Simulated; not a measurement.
## Correcting a cheap level on S-containing molecules

The atomisation enthalpy at 298 K in kJ/mol of 8 S-containing molecules: x at SPW92/def2-TZVPP, y from tabulated heats of molecules and atoms (CRC Handbook of Chemistry and Physics). Shapes, held fixed at every level: PBE0-D4/def2-TZVP. Flexible molecules stand in one conformer, not always the lowest. Computed values hold a harmonic thermal term (PBE0-D4/def2-TZVP) and the atoms' spin-orbit lowering. Programs: an electronic-structure code.

| molecule | x (kJ/mol) | y (kJ/mol) |
| --- | --- | --- |
| C2H5NS (thioacetamide) | 3813 | 3262 |
| C3H6S (thietane) | 4233 | ? |
| C3H6S2 (1,3-dithiolane) | 4632 | 4003 |
| C3H6S3 (1,3,5-trithiane) | 4959 | 4210 |
| C4H6S (2,3-dihydrothiophene) | 5060 | 4362 |
| C4H8S (tetrahydrothiophene) | 5650 | 4923 |
| C4H10S (methyl propyl sulfide) | 6160 | 5407 |
| C4H10OS (diethyl sulfoxide) | 6668 | 5779 |

Q: Fit y = c + s·x to the known rows and predict y for C3H6S.

A: 
1. Means of the 7 rows: x = 5277.43, y = 4563.7.
2. Σ(Δx)² = 5561232, Σ(Δx·Δy) = 4992721, so the slope is 4992721/5561232 = 0.89777.
3. Intercept: 4563.7 − (0.89777) × 5277.43 = -174.2. The largest residual of the fit is 68.
4. C3H6S: -174.2 + 0.89777 × 4233 = 3626 kJ/mol.

The tabulated heats give 3675 kJ/mol, so the prediction is off by -49 kJ/mol, within the largest residual. Uncorrected, SPW92/def2-TZVPP misses C3H6S by +558 kJ/mol, and the other rows by 714 on average. The line removes about 90 % of this miss. Left out in turn, the other rows are missed by 44 kJ/mol on average.

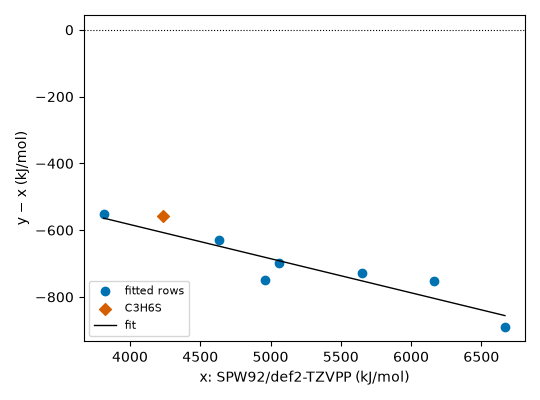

The correction y − x against x, with the fitted line and the withheld molecule.

Run times: 16 timed runs behind this (inputs of 9 to 16 atoms) took 0.95 s to 4.7 min of wall time each (median 31 s), on 2 to 4 threads of various AMD EPYC, Arm Neoverse and Intel Xeon processors (where recorded), plus one NVIDIA H100 GPU for 4 of the runs. Launch command of the longest: `dft run in.yaml --threads 4 --pin off --events-out ev --progress --plain --max-ram 10444MiB`. Some hosts and some GPUs were shared with other jobs. The program was a development build.
